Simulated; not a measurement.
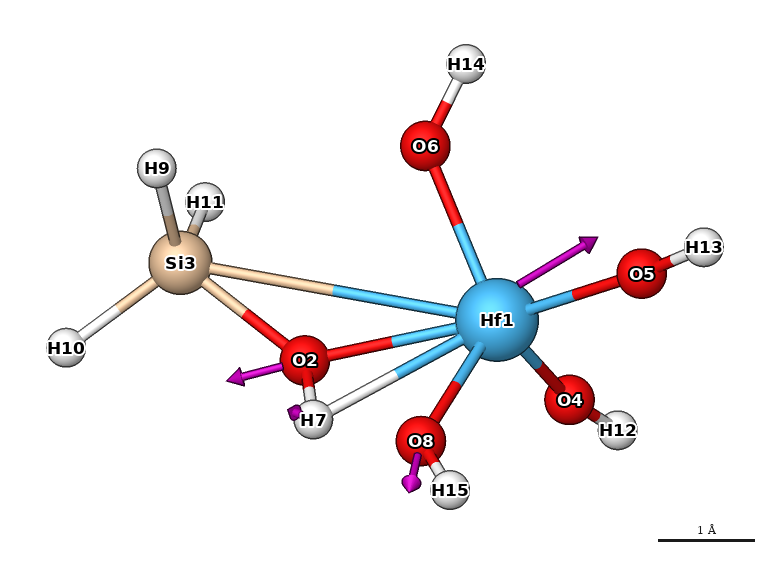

Arrows show the forces on the atoms, 0.3 Å of arrow for 1 eV/Å; forces under a tenth of the largest aren't drawn. Charge 0, singlet. Level of theory: PBE0-D4/def2-SVP.

Question: On which atom is the force largest, and how large is it?

Answer: On Hf1: 3.39 eV/Å.

Run time: the PBE0-D4/def2-SVP run behind this (15 atoms in its input) took 97 s of wall time on one NVIDIA H100 GPU, with 4 threads of AMD EPYC 7R13. The host and GPU were shared, and the program was a development build.
